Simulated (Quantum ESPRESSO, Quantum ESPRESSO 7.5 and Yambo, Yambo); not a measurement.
# A GW chain in Yambo: Te2W (2H monolayer)

Wanted: ground state, empty states, screening and self-energy for Te2W (2H monolayer).

Method: PBE and many-body steps on it, plane waves, in Quantum ESPRESSO 7.5 and Yambo 5.3.0.

### 1. The starting structure

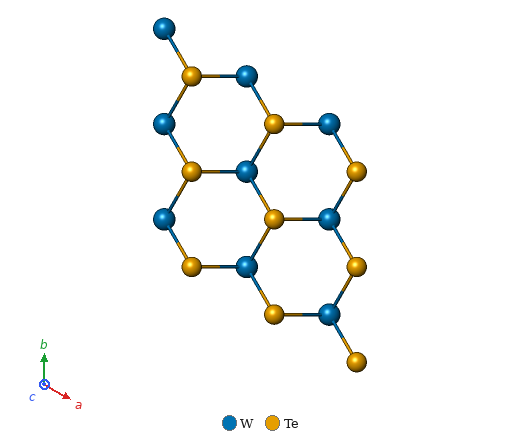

The starting structure, seen from above (tungsten blue, tellurium orange). 3×3×1 cells are drawn.

The cell holds 3 atoms: 1 W and 2 Te. Its edges and angles: a = 3.563 Å, b = 3.563 Å, c = 17.000 Å, α = 90.0°, β = 90.0°, γ = 120.0°. Vacuum lies along c.

The structure was relaxed with PBE. The runs that relaxed it are not among those shown. Spin-orbit coupling is left out unless a step names it.

### 2. Ground state

This step: Quantum ESPRESSO 7.5; DFT, PBE, plane waves, norm-conserving pseudopotentials.

The ground-state density comes first.

pw.in reads:

```
&control
  calculation = 'scf'
  prefix = 'x'
  outdir = 'o'
  pseudo_dir = 'pseudo'
/
&system
  ibrav = 0
  nat = 3
  ntyp = 2
  ecutwfc = 88.0
  nbnd = 36
  force_symmorphic = .true.
/
&electrons
  conv_thr = 1e-10
  electron_maxstep = 80
  mixing_beta = 0.5
/
ATOMIC_SPECIES
  W 183.84 W.upf
  Te 127.6 Te.upf
CELL_PARAMETERS angstrom
  3.5629573132 0.0000000002 0.0000000000
  -1.7814786568 3.0856115457 0.0000000000
  0.0000000000 0.0000000000 17.0000000000
ATOMIC_POSITIONS crystal
  W 0.3333333333 0.6666666667 0.5000000000
  Te 0.6666666667 0.3333333333 0.6068406642
  Te 0.6666666667 0.3333333333 0.3931593358
K_POINTS automatic
  12 12 1 0 0 0
```

The run is started by

```bash
OMP_NUM_THREADS=1 mpirun -n 4 pw.x -nk 4 -in pw.in > pw.out
```

Log:

```text
Program PWSCF v.7.5 starts

     This program is part of the open-source Quantum ESPRESSO suite
     for quantum simulation of materials; please cite
         "P. Giannozzi et al., J. Phys.:Condens. Matter 21 395502 (2009);
         "P. Giannozzi et al., J. Phys.:Condens. Matter 29 465901 (2017);
         "P. Giannozzi et al., J. Chem. Phys. 152 154105 (2020);
     in publications or presentations arising from this work. More details at
     Message from routine setup:
     using ibrav=0 with symmetry is DISCOURAGED, use correct ibrav instead

     G-vector sticks info

     bravais-lattice index     =            0
     lattice parameter (alat)  =       6.7330  a.u.
     unit-cell volume          =    1261.2390 (a.u.)^3
     number of atoms/cell      =            3
     number of atomic types    =            2
     number of electrons       =        62.00
     number of Kohn-Sham states=           36
     kinetic-energy cutoff     =      88.0000  Ry
     charge density cutoff     =     352.0000  Ry
     scf convergence threshold =      1.0E-10
     mixing beta               =       0.5000
     number of iterations used =            8  plain     mixing
     Exchange-correlation= PBE
                           (   1   4   3   4   0   0   0)

     celldm(1)=   6.733014  celldm(2)=   0.000000  celldm(3)=   0.000000
     celldm(4)=   0.000000  celldm(5)=   0.000000  celldm(6)=   0.000000

     crystal axes: (cart. coord. in units of alat)
               a(1) = (   1.000000   0.000000   0.000000 )
               a(2) = (  -0.500000   0.866025   0.000000 )
               a(3) = (   0.000000   0.000000   4.771317 )

     reciprocal axes: (cart. coord. in units 2 pi/alat)
               b(1) = (  1.000000  0.577350 -0.000000 )
               b(2) = ( -0.000000  1.154701  0.000000 )
               b(3) = (  0.000000 -0.000000  0.209586 )
     Pseudo is Norm-conserving + core correction, Zval = 14.0
     Generated using ONCVPSP code by D. R. Hamann
     Using radial grid of 1396 points,  8 beta functions with:
     Pseudo is Norm-conserving + core correction, Zval = 24.0
     Generated using ONCVPSP code by D. R. Hamann
     Using radial grid of 1294 points,  8 beta functions with:
     W                14.00   183.84000     W ( 1.00)
     Te               24.00   127.60000     Te( 1.00)

     12 Sym. Ops. (no inversion) found

   Cartesian axes

     site n.     atom                  positions (alat units)
         1        W      tau(   1) = (  -0.0000000   0.5773503   2.3856587  )
         2        Te     tau(   2) = (   0.5000000   0.2886751   2.8954294  )
         3        Te     tau(   3) = (   0.5000000   0.2886751   1.8758880  )

     number of k points=    19
                       cart. coord. in units 2pi/alat
        k(    1) = (   0.0000000   0.0000000   0.0000000), wk =   0.0138889
        k(    2) = (  -0.0000000   0.0962250   0.0000000), wk =   0.0833333
        k(    3) = (  -0.0000000   0.1924501   0.0000000), wk =   0.0833333
        k(    4) = (  -0.0000000   0.2886751   0.0000000), wk =   0.0833333
        k(    5) = (  -0.0000000   0.3849002   0.0000000), wk =   0.0833333
        k(    6) = (  -0.0000000   0.4811252   0.0000000), wk =   0.0833333
        k(    7) = (   0.0000000  -0.5773503   0.0000000), wk =   0.0416667
        k(    8) = (   0.0833333   0.1443376   0.0000000), wk =   0.0833333
        k(    9) = (   0.0833333   0.2405626   0.0000000), wk =   0.1666667
        k(   10) = (   0.0833333   0.3367877   0.0000000), wk =   0.1666667
     [... 7 further rows ...]
        k(   18) = (   0.2500000   0.5292377   0.0000000), wk =   0.1666667
        k(   19) = (   0.3333333   0.5773503   0.0000000), wk =   0.0277778

     Dense  grid:   140513 G-vectors     FFT dimensions: (  45,  45, 192)

     Initial potential from superposition of free atoms

     starting charge      61.9991, renormalised to      62.0000
     Starting wfcs are   36 randomized atomic wfcs

     per-process dynamical memory:   149.2 Mb

     Self-consistent Calculation

     iteration #  1     ecut=    88.00 Ry     beta= 0.50

     Threshold (ethr) on eigenvalues was too large:
     Diagonalizing with lowered threshold

     total energy              =   -1273.64510285 Ry
     estimated scf accuracy    <       0.14889298 Ry

     iteration #  2     ecut=    88.00 Ry     beta= 0.50

     total energy              =   -1273.62011684 Ry
     estimated scf accuracy    <       0.68012881 Ry

     iteration #  3     ecut=    88.00 Ry     beta= 0.50

     total energy              =   -1273.70666259 Ry
     estimated scf accuracy    <       0.00795419 Ry

     iteration #  4     ecut=    88.00 Ry     beta= 0.50

     total energy              =   -1273.70774998 Ry
     estimated scf accuracy    <       0.00069837 Ry

     iteration #  5     ecut=    88.00 Ry     beta= 0.50

     total energy              =   -1273.70782764 Ry
     estimated scf accuracy    <       0.00005539 Ry

     iteration #  6     ecut=    88.00 Ry     beta= 0.50

     total energy              =   -1273.70784120 Ry
     estimated scf accuracy    <       0.00001260 Ry

     iteration #  7     ecut=    88.00 Ry     beta= 0.50

     total energy              =   -1273.70784126 Ry
     estimated scf accuracy    <       0.00000169 Ry

     iteration #  8     ecut=    88.00 Ry     beta= 0.50

     total energy              =   -1273.70784208 Ry
     estimated scf accuracy    <       0.00000114 Ry

     iteration #  9     ecut=    88.00 Ry     beta= 0.50

     total energy              =   -1273.70784205 Ry
     estimated scf accuracy    <       0.00000020 Ry

     iteration # 10     ecut=    88.00 Ry     beta= 0.50

     total energy              =   -1273.70784212 Ry
     estimated scf accuracy    <          9.2E-09 Ry

     iteration # 11     ecut=    88.00 Ry     beta= 0.50

     total energy              =   -1273.70784211 Ry
     estimated scf accuracy    <          3.1E-09 Ry

     iteration # 12     ecut=    88.00 Ry     beta= 0.50

     End of self-consistent calculation

          k = 0.0000 0.0000 0.0000 ( 17489 PWs)   bands (ev):

  -156.3903-156.3903-106.4367-106.4367-106.4367-106.4367-106.3753-106.3752
   -71.1036 -35.2961 -35.2798 -35.2798 -33.7277 -33.7277 -33.7178 -33.7178
   -33.6720 -33.6720 -33.6625 -33.6611 -33.6611 -33.6542 -10.0601  -8.9126
    -2.6461   0.9332   1.0960   1.0960   1.9929   1.9929   2.3959   5.9141
     5.9141   6.1736   6.1736   6.7380

          k =-0.0000 0.0962 0.0000 ( 17521 PWs)   bands (ev):

  -156.3903-156.3903-106.4367-106.4367-106.4367-106.4367-106.3753-106.3752
   -71.1034 -35.2971 -35.2852 -35.2815 -33.7267 -33.7266 -33.7186 -33.7174
   -33.6723 -33.6711 -33.6636 -33.6605 -33.6601 -33.6534  -9.9614  -8.8484
    -2.5317   0.7857   0.8303   1.1765   1.8492   2.0008   2.3850   5.5703
     5.6083   5.9792   6.0310   6.9705

          k =-0.0000 0.1925 0.0000 ( 17517 PWs)   bands (ev):

  -156.3903-156.3903-106.4368-106.4368-106.4367-106.4367-106.3753-106.3752
   -71.1028 -35.3000 -35.2999 -35.2860 -33.7237 -33.7236 -33.7201 -33.7152
   -33.6725 -33.6681 -33.6666 -33.6592 -33.6574 -33.6517  -9.6743  -8.6624
    -2.2069   0.1418   0.4075   1.4023   1.5034   1.8398   2.2878   4.8490
     5.1763   5.5393   6.2883   7.2937

          k =-0.0000 0.2887 0.0000 ( 17561 PWs)   bands (ev):

     [... further k-points ...]

     highest occupied, lowest unoccupied level (ev):     2.9054    3.9582

!    total energy              =   -1273.70784212 Ry
     estimated scf accuracy    <          1.1E-11 Ry

     The total energy is the sum of the following terms:
     one-electron contribution =   -3679.00779612 Ry
     hartree contribution      =    1800.59409416 Ry
     xc contribution           =    -177.81916196 Ry
     ewald contribution        =     782.52502180 Ry

     convergence has been achieved in  12 iterations

     XML data file, charge density, pseudopotentials, collected wavefunctions

=------------------------------------------------------------------------------=
   JOB DONE.
=------------------------------------------------------------------------------=
```

Wall time 67 s (4 MPI ranks of Arm Neoverse V2, shared host); peak memory 0.94 GiB.

This step gave:

| Property | Result |
| --- | --- |
| total energy | -17329.6780 eV |
| gap | 1.053 eV |
| k of the valence top | 0.3333, 0.3333, 0 |
| k of the conduction bottom | 0.3333, 0.3333, 0 |
| least direct gap | 1.053 eV |

The gap is direct, at (0.333, 0.333, 0.000).

### 3. Bands along the symmetry lines

Levels along a band path, at the cheap level, show where the edges lie and whether the meshes to come will hold them.

pw.in reads:

```
&control
  calculation = 'bands'
  prefix = 'x'
  outdir = 'o'
  pseudo_dir = 'pseudo'
/
&system
  ibrav = 0
  nat = 3
  ntyp = 2
  ecutwfc = 88.0
  nbnd = 37
  force_symmorphic = .true.
/
&electrons
  conv_thr = 1e-9
  electron_maxstep = 80
  diago_full_acc = .true.
  diago_thr_init = 5e-6
/
ATOMIC_SPECIES
  W 183.84 W.upf
  Te 127.6 Te.upf
CELL_PARAMETERS angstrom
  3.5629573132 0.0000000002 0.0000000000
  -1.7814786568 3.0856115457 0.0000000000
  0.0000000000 0.0000000000 17.0000000000
ATOMIC_POSITIONS crystal
  W 0.3333333333 0.6666666667 0.5000000000
  Te 0.6666666667 0.3333333333 0.6068406642
  Te 0.6666666667 0.3333333333 0.3931593358
K_POINTS crystal
  25
  0.00000000 0.00000000 0.00000000 1
  0.06250000 0.00000000 0.00000000 1
  0.12500000 0.00000000 0.00000000 1
  0.18750000 0.00000000 0.00000000 1
  0.25000000 0.00000000 0.00000000 1
  0.31250000 0.00000000 0.00000000 1
  0.37500000 0.00000000 0.00000000 1
  0.43750000 0.00000000 0.00000000 1
  0.50000000 0.00000000 0.00000000 1
  0.47916667 0.04166667 0.00000000 1
  0.45833333 0.08333333 0.00000000 1
  0.43750000 0.12500000 0.00000000 1
  0.41666666 0.16666666 0.00000000 1
  0.39583333 0.20833333 0.00000000 1
  0.37500000 0.25000000 0.00000000 1
  0.35416666 0.29166666 0.00000000 1
  0.33333333 0.33333333 0.00000000 1
  0.29166666 0.29166666 0.00000000 1
  0.25000000 0.25000000 0.00000000 1
  0.20833333 0.20833333 0.00000000 1
  0.16666666 0.16666666 0.00000000 1
  0.12500000 0.12500000 0.00000000 1
  0.08333333 0.08333333 0.00000000 1
  0.04166667 0.04166667 0.00000000 1
  0.00000000 0.00000000 0.00000000 1
```

Log:

```text
[banner, memory and clock lines left out]
Program PWSCF v.7.5 starts

     Atomic positions and unit cell read from directory:
     o/x.save/

     Message from routine setup:
     using ibrav=0 with symmetry is DISCOURAGED, use correct ibrav instead

     G-vector sticks info

     bravais-lattice index     =            0
     lattice parameter (alat)  =       6.7330  a.u.
     unit-cell volume          =    1261.2390 (a.u.)^3
     number of atoms/cell      =            3
     number of atomic types    =            2
     number of electrons       =        62.00
     number of Kohn-Sham states=           37
     kinetic-energy cutoff     =      88.0000  Ry
     charge density cutoff     =     352.0000  Ry
     Exchange-correlation= PBE
                           (   1   4   3   4   0   0   0)

     celldm(1)=   6.733014  celldm(2)=   0.000000  celldm(3)=   0.000000
     celldm(4)=   0.000000  celldm(5)=   0.000000  celldm(6)=   0.000000

     crystal axes: (cart. coord. in units of alat)
               a(1) = (   1.000000   0.000000   0.000000 )
               a(2) = (  -0.500000   0.866025   0.000000 )
               a(3) = (   0.000000   0.000000   4.771317 )

     reciprocal axes: (cart. coord. in units 2 pi/alat)
               b(1) = (  1.000000  0.577350 -0.000000 )
               b(2) = ( -0.000000  1.154701  0.000000 )
               b(3) = (  0.000000 -0.000000  0.209586 )
     Pseudo is Norm-conserving + core correction, Zval = 14.0
     Generated using ONCVPSP code by D. R. Hamann
     Using radial grid of 1396 points,  8 beta functions with:
     Pseudo is Norm-conserving + core correction, Zval = 24.0
     Generated using ONCVPSP code by D. R. Hamann
     Using radial grid of 1294 points,  8 beta functions with:
     W                14.00   183.84000     W ( 1.00)
     Te               24.00   127.60000     Te( 1.00)

     12 Sym. Ops. (no inversion) found

   Cartesian axes

     site n.     atom                  positions (alat units)
         1        W      tau(   1) = (  -0.0000000   0.5773503   2.3856587  )
         2        Te     tau(   2) = (   0.5000000   0.2886751   2.8954294  )
         3        Te     tau(   3) = (   0.5000000   0.2886751   1.8758880  )

     number of k points=    25
                       cart. coord. in units 2pi/alat
        k(    1) = (   0.0000000   0.0000000   0.0000000), wk =   0.0800000
        k(    2) = (   0.0625000   0.0360844   0.0000000), wk =   0.0800000
        k(    3) = (   0.1250000   0.0721688   0.0000000), wk =   0.0800000
[...]
[... 13 further rows ...]
        k(   24) = (   0.0416667   0.0721688   0.0000000), wk =   0.0800000
        k(   25) = (   0.0000000   0.0000000   0.0000000), wk =   0.0800000

     Dense  grid:   140513 G-vectors     FFT dimensions: (  45,  45, 192)

     The potential is recalculated from file :
     o/x.save/charge-density

     Starting wfcs are   36 randomized atomic wfcs +    1 random wfcs

     Band Structure Calculation

     End of band structure calculation

          k = 0.0000 0.0000 0.0000 ( 17489 PWs)   bands (ev):

  -156.3903-156.3903-106.4367-106.4367-106.4367-106.4367-106.3753-106.3752
   -71.1036 -35.2961 -35.2798 -35.2798 -33.7277 -33.7277 -33.7178 -33.7178
   -33.6720 -33.6720 -33.6625 -33.6611 -33.6611 -33.6542 -10.0601  -8.9126
    -2.6461   0.9332   1.0960   1.0960   1.9930   1.9930   2.3959   5.9141
     5.9141   6.1736   6.1736   6.7380   7.3549

          k = 0.0625 0.0361 0.0000 ( 17517 PWs)   bands (ev):

  -156.3903-156.3903-106.4367-106.4367-106.4367-106.4367-106.3753-106.3752
[...]
5.8075   5.9823   6.0604   6.8981   7.4240

          k = 0.1250 0.0722 0.0000 ( 17521 PWs)   bands (ev):

  -156.3903-156.3903-106.4367-106.4367-106.4367-106.4367-106.3753-106.3752
[...]
5.3240   5.7741   6.1527   7.1224   7.6201

[...]
k = 0.0417 0.0722 0.0000 ( 17518 PWs)   bands (ev):

  -156.3903-156.3903-106.4367-106.4367-106.4367-106.4367-106.3753-106.3752
[...]
5.7217   6.0044   6.0171   6.9331   7.4466

          k = 0.0000 0.0000 0.0000 ( 17489 PWs)   bands (ev):

  -156.3903-156.3903-106.4367-106.4367-106.4367-106.4367-106.3753-106.3752
[...]
-33.6720 -33.6720 -33.6625 -33.6611 -33.6611 -33.6542 -10.0601  -8.9126
    -2.6461   0.9332   1.0960   1.0960   1.9930   1.9930   2.3959   5.9141
     5.9141   6.1736   6.1736   6.7380   7.3550

     XML data file, pseudopotentials, collected wavefunctions
```

Wall time 19 s (4 MPI ranks); peak memory 0.69 GiB.

Numbers from this step:

* gap: 1.053 eV
* k of the valence top: 0.3333, 0.3333, 0
* k of the conduction bottom: 0.3333, 0.3333, 0
* least direct gap: 1.053 eV

The gap is 1.053 eV, as in the run before at this level.

The electronic bands at the labelled points (eV, zero at the top of the highest filled band):

| point | band 28 | band 29 | band 30 | band 31 | band 32 | band 33 | band 34 | band 35 |
| --- | --- | --- | --- | --- | --- | --- | --- | --- |
| Γ | -1.81 | -0.91 | -0.91 | -0.51 | 3.01 | 3.01 | 3.27 | 3.27 |
| M | -2.44 | -1.81 | -0.97 | -0.56 | 1.70 | 2.02 | 2.88 | 3.39 |
| K | -3.20 | -3.17 | -1.90 | 0.00 | 1.05 | 2.07 | 2.79 | 4.20 |
| Γ | -1.81 | -0.91 | -0.91 | -0.51 | 3.01 | 3.01 | 3.27 | 3.27 |

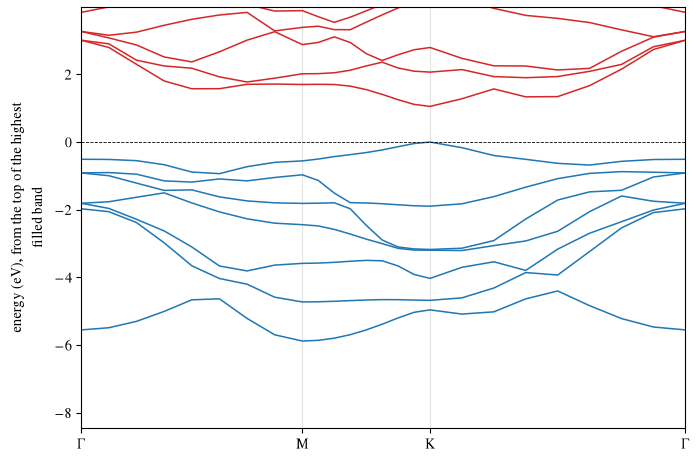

Electronic bands along the path; lines of filled and empty bands in two colours.

(Part 1 of 3 ends here.)

[Paths, hosts, dates, memory and timing lines, banners, echoed tables and standing remarks are left out of the program output.]

[Logs are printed without paths, hosts, clocks, repeated set-up lines and the standing remarks that a program may print on its own settings, such as how far it seeks lower states.]

[Runs of the session that timed out or met a known fault of the program may be left out.]

[Hosts, paths, dates, database ids (printed as entryN), source tags and the programs' standing remarks are cut or masked in the printed files.]
